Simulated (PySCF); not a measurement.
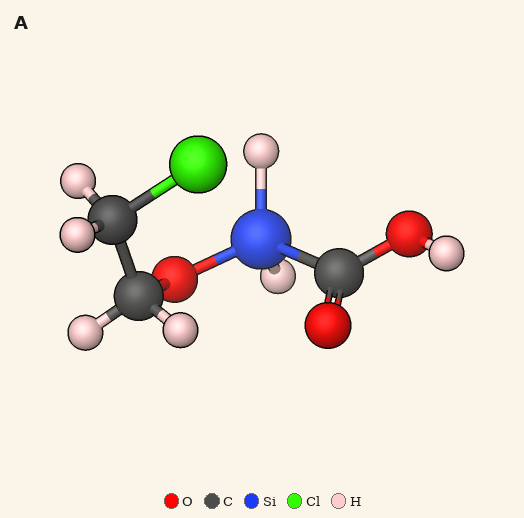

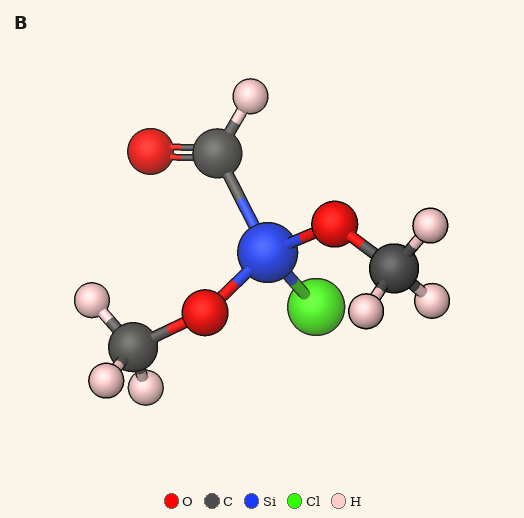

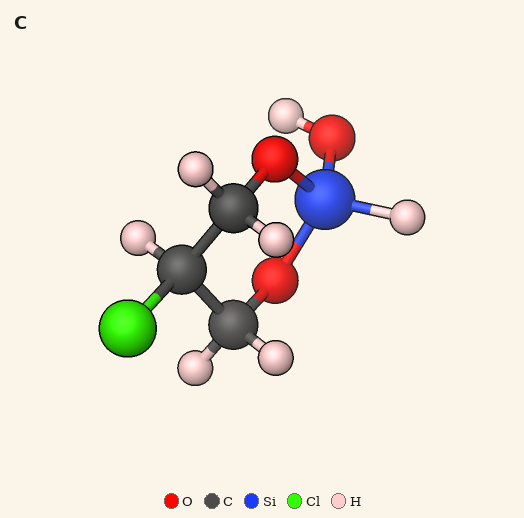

3 stationary structures of one formula. Geometries: GFN2-xTB. Electronic energies: B3LYP/def2-SVPD (PySCF 2.14.0), without zero-point energy. No frequency run is at hand to confirm each as a minimum. Each is one conformer, not always the lowest.

How are they related?

Answer. They are constitutional isomers of C3H7ClO3Si: A `O=C(O)[SiH2]OCCCl`, B `CO[Si](Cl)(C=O)OC`, C `O[Si@H]1OC[C@H](Cl)CO1`.

Which structure is the most stable?

Answer. C is lowest; B lies 58.0 kJ/mol above it, A lies 209.4 kJ/mol above it.

The geometry is semi-empirical. Around Si such bond lengths and angles can be off by a tenth of an ångström or more and by several degrees, and values that hang on the shape move with them.

Cost: 3 timed runs behind this (TDDFT B3LYP/def2-SVPD; inputs of 15 atoms) needed 89 to 95 s of wall time each, on one thread of Arm Neoverse N1. The hosts were shared with other jobs.
